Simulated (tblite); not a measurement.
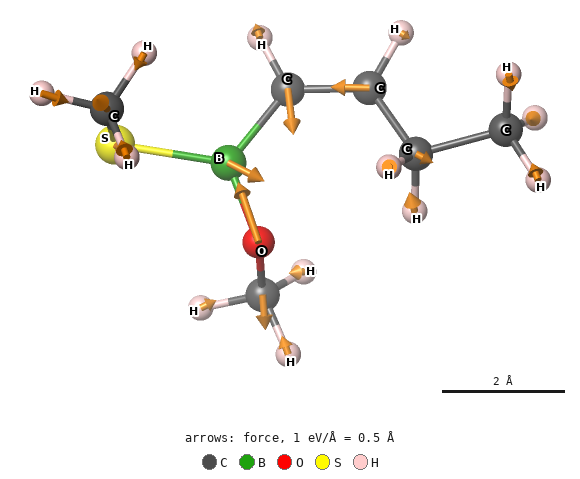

Starting geometry of C6H13BOS with the computed forces as orange arrows. A ball-and-stick model, seen at a tilt.

Computed with tblite, GFN2-xTB geometry optimisation, gas phase. 

Q: Is this structure relaxed? If not, where do the atoms go?

A: It isn't relaxed: the largest force vector, on the O atom, is 2.36 eV/Å. The final displacements have little in common with the starting forces (cosine between the two patterns 0.24). Over 216 geometry steps the energy falls by 1.367 eV. The atom that moves furthest after the best rigid fit is an H atom (1.49 Å). Largest moves by element: H 1.49 Å, O 1.47 Å, S 1.20 Å, C 0.80 Å, B 0.43 Å. Some distances before and after: B–O 1.463 → 1.334 Å, B–S 1.884 → 1.830 Å, C–H 1.120 → 1.085 Å, C–C 1.357 → 1.328 Å. Among the angles between lasting bonds that change: B–O–C 108.8° → 125.0°, B–S–C 94.3° → 102.5°, O–C–H 112.7° → 107.6°. Groups turn about C–O by about 110°, B–S by about 90°, B–O by about 85°. The run took 6 s on 1 thread of Intel(R) Xeon(R) Processor @ 2.50GHz, with other jobs on the host.
